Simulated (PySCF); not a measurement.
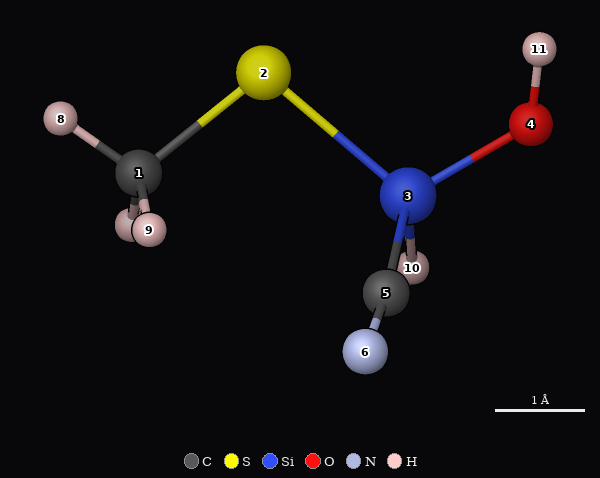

*The structure as given in the input (ball-and-stick view, seen at a tilt; atoms are numbered from 1 in the order of the input).*

C₂H₅NOSSi: spin–spin coupling calculation

C₂H₅NOSSi, computed with B97-2/def2-SVPD indirect spin-spin coupling, non-relativistic, gas phase (PySCF 2.14.0).

The run did not end well. The geometry comes from this level: GFN2-xTB.

Input file
```
{"job": {"kind": "j", "xc": "B97-2", "basis": "def2-SVPD", "scf": {"max_cycle": 8}}, "charge": 0, "multiplicity": 1}
C      1.896940    -0.372671    -0.113587
S      0.535731    -1.009632     0.910819
Si    -1.166247    -0.224621    -0.137370
O     -2.501633    -0.526924     0.711068
C     -0.831211     1.611150    -0.300097
N     -0.543400     2.714991    -0.401475
H      1.855291    -0.827811    -1.098134
H      2.819312    -0.652268     0.384609
H      1.825691     0.707962    -0.188236
H     -1.371815    -0.796434    -1.454237
H     -2.513234    -0.621071     1.660676
```

The first line tells a small driver script what to run in PySCF; the rest is the geometry in Å.

Command:
```bash
OMP_NUM_THREADS=1 python <driver script> task.json out
```

The program's output
```
final grid: 95152 points
cycle   1  E = -896.4336846896  dE =  5.882e-01  |g| = 7.501e-01  |ddm| = 4.255e+00
cycle   2  E = -896.1649289499  dE =  2.688e-01  |g| = 1.357e+00  |ddm| = 2.184e+00
cycle   3  E = -896.5392734883  dE = -3.743e-01  |g| = 2.206e-01  |ddm| = 1.433e+00
cycle   4  E = -896.5484059183  dE = -9.132e-03  |g| = 9.654e-02  |ddm| = 2.592e-01
cycle   5  E = -896.5503582404  dE = -1.952e-03  |g| = 2.078e-02  |ddm| = 1.173e-01
cycle   6  E = -896.5504654702  dE = -1.072e-04  |g| = 4.418e-03  |ddm| = 3.471e-02
cycle   7  E = -896.5504710516  dE = -5.581e-06  |g| = 1.241e-03  |ddm| = 9.085e-03
cycle   8  E = -896.5504715075  dE = -4.559e-07  |g| = 2.682e-04  |ddm| = 2.213e-03
SCF not converged, last energy = -896.5504715075
```

What the run reported

| quantity | value |
| --- | --- |
| outcome | not converged |
| total energy | −896.550472 hartree |
| HOMO | −7.24 eV |
| LUMO | −1.28 eV |
| dipole moment | 2.71 D |
| hardware | 1 CPU thread, shared host |
| wall time | 18 s |
| peak memory | 0.65 GiB |

What went wrong

Some settings of this run were drawn to be unusual or wrong. The run did not converge. At least one of its steps failed, so the values that rest on that step are not results.

Hardware: one thread of Intel Xeon Platinum 8259CL. The machine was shared with other jobs.
